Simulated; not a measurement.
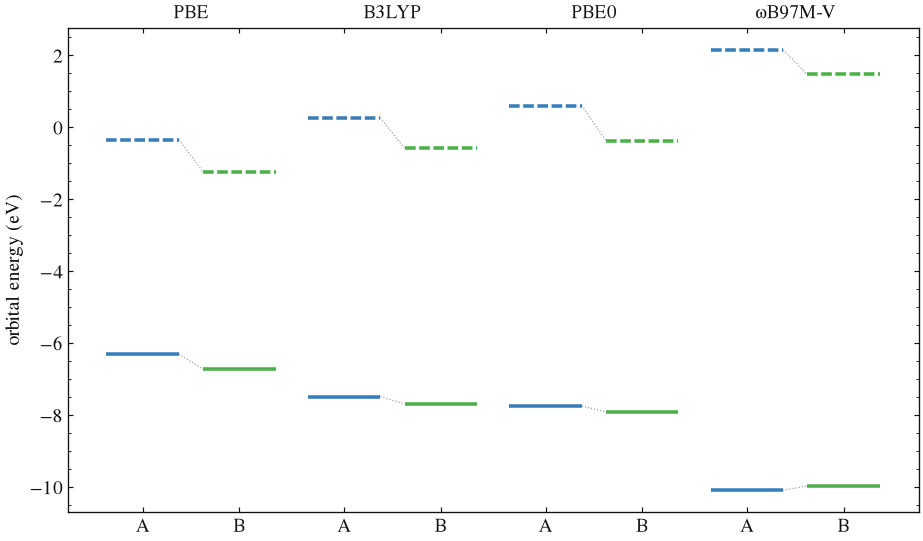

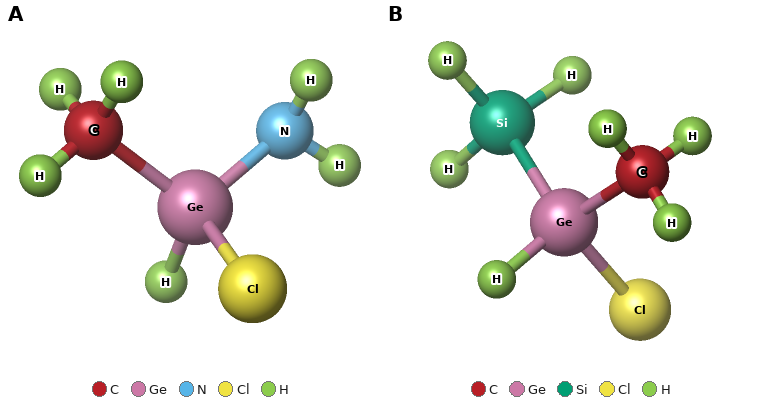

One change: A, CH₆ClGeN (SMILES [CH3][Ge@@H]([NH2])[Cl]), becomes B, CH₇ClGeSi (SMILES [CH3][Ge@@H]([SiH3])[Cl]). NH₂ on Ge is replaced by SiH₃. HOMO (solid) and LUMO (dashed) computed in def2-TZVPP at PBE0-D4/def2-TZVP geometries, both minima by their frequencies, gas phase. Empty levels above zero depend strongly on the basis.

### What does the change do to HOMO and LUMO?

PBE: the HOMO falls by 0.42 eV, the LUMO falls by 0.90 eV, and the separation goes from 5.96 to 5.49 eV. B3LYP: the HOMO falls by 0.21 eV, the LUMO falls by 0.84 eV, and the separation goes from 7.75 to 7.11 eV. PBE0: the HOMO falls by 0.16 eV, the LUMO falls by 0.98 eV, and the separation goes from 8.36 to 7.54 eV. ωB97M-V: the HOMO rises by 0.12 eV, the LUMO falls by 0.68 eV, and the separation goes from 12.24 to 11.44 eV.

### Do the functionals agree on the effect?

Not on every direction; the HOMO shift lies between −0.42 and 0.12 eV and the LUMO shift between −0.98 and −0.68 eV, while the separations themselves differ by up to 6.3 eV between functionals.
